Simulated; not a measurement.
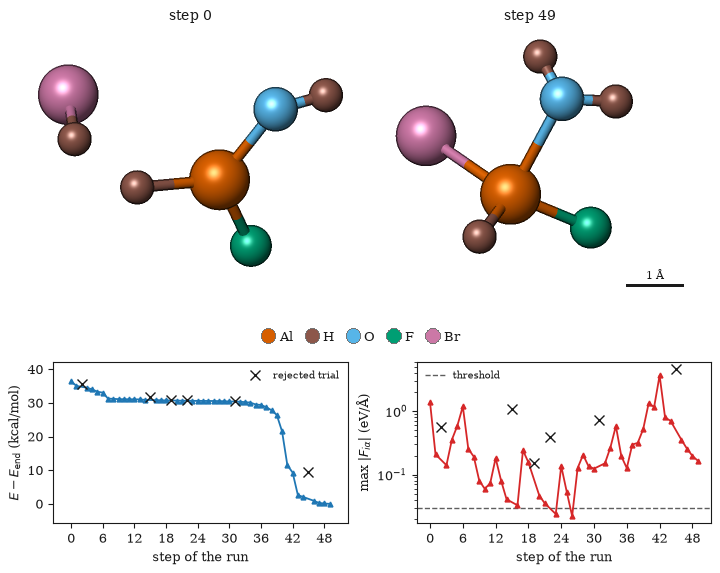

First and last geometry of a relaxation of AlH3OBrF, with the history of the run. The picture is a ball-and-stick view, seen at a tilt.

The run was meant to prepare an end point of a later path (reaction) calculation, from a guessed geometry; whether the relaxed structure still is that end point isn't judged here.

These are results of an electronic-structure code, RKS PBE0/def2-SVP, not measurements. (no spin polarisation; force threshold 0.03 eV/Å; at most 50 steps)

> Read the history and describe the run.

The relaxation stopped without meeting its thresholds, so the last structure isn't shown to be converged. It used up its limit of 50 steps. After 43 accepted moves (49 points after the start) the energy has fallen by 36.4 kcal/mol. Largest force component: 1.4 eV/Å at the start, 0.17 eV/Å at the end. The line search rejected the trial steps at points 2, 15, 19, 22, 31, 45 of the run, counted from 0. The forces were under the threshold at step 23 (counted from 0), but the run went on from there. The largest move after the best rigid fit is that of an H atom, 2.68 Å. Largest moves by element: H 2.68 Å, O 1.00 Å, Al 0.94 Å, Br 0.81 Å, F 0.32 Å. Some distances before and after: H–O 3.771 → 0.972 Å, Br–H 1.503 → 2.861 Å, Al–Br 3.607 → 2.295 Å, Al–O 1.682 → 1.985 Å. New bonds form, among them: Al–Br (3.61 → 2.29 Å), H–O (3.77 → 0.97 Å). Bonds break, among them: Br–H (1.50 → 2.86 Å). Bond angles that change, for instance: O–Al–F 122.3° → 92.0°, Al–O–H 129.1° → 109.4°, H–Al–O 118.4° → 108.8°. Cost: 2.2 min on 2 threads of Arm Neoverse V1, on a shared host, peak memory 0.19 GiB.
